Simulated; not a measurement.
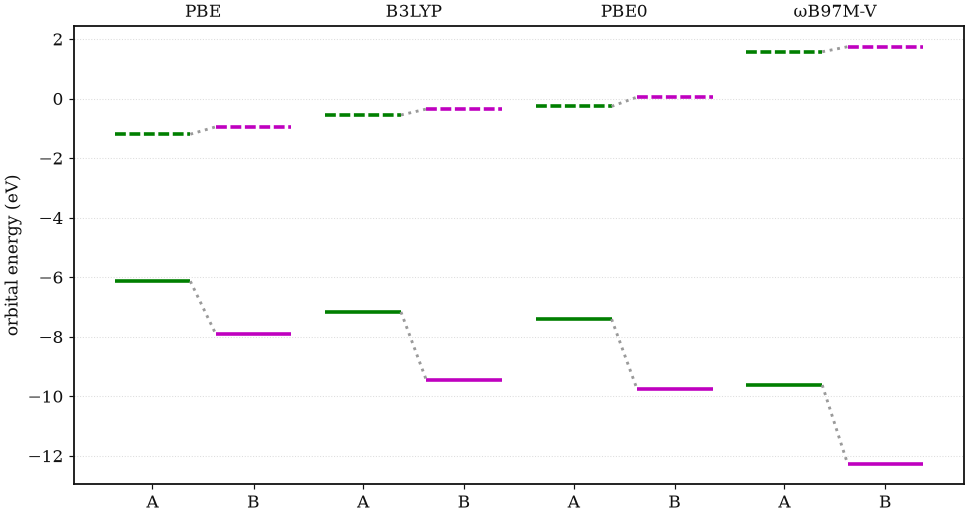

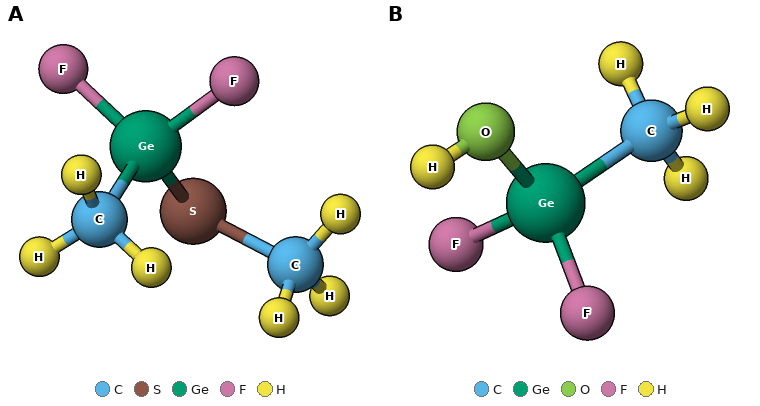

One change: A, C₂H₆F₂GeS (SMILES C[S][Ge]([CH3])([F])[F]), becomes B, CH₄F₂GeO (SMILES [CH3][Ge]([OH])([F])[F]). CH₃S (bound through S) on Ge is replaced by OH. HOMO (solid) and LUMO (dashed) computed in def2-TZVPP at PBE0-D4/def2-TZVP geometries, both minima by their frequencies, gas phase. Empty levels above zero depend strongly on the basis.

**What does the change do to HOMO and LUMO?**

PBE: the HOMO falls by 1.76 eV, the LUMO rises by 0.25 eV, and the separation goes from 4.94 to 6.95 eV. B3LYP: the HOMO falls by 2.28 eV, the LUMO rises by 0.20 eV, and the separation goes from 6.62 to 9.10 eV. PBE0: the HOMO falls by 2.34 eV, the LUMO rises by 0.31 eV, and the separation goes from 7.15 to 9.79 eV. ωB97M-V: the HOMO falls by 2.64 eV, the LUMO rises by 0.17 eV, and the separation goes from 11.20 to 14.00 eV.

**Do the functionals agree on the effect?**

They agree on the direction for both levels; the HOMO shift lies between −2.64 and −1.76 eV and the LUMO shift between 0.17 and 0.31 eV, while the separations themselves differ by up to 7.1 eV between functionals.

Note: one conformer of each flexible molecule.
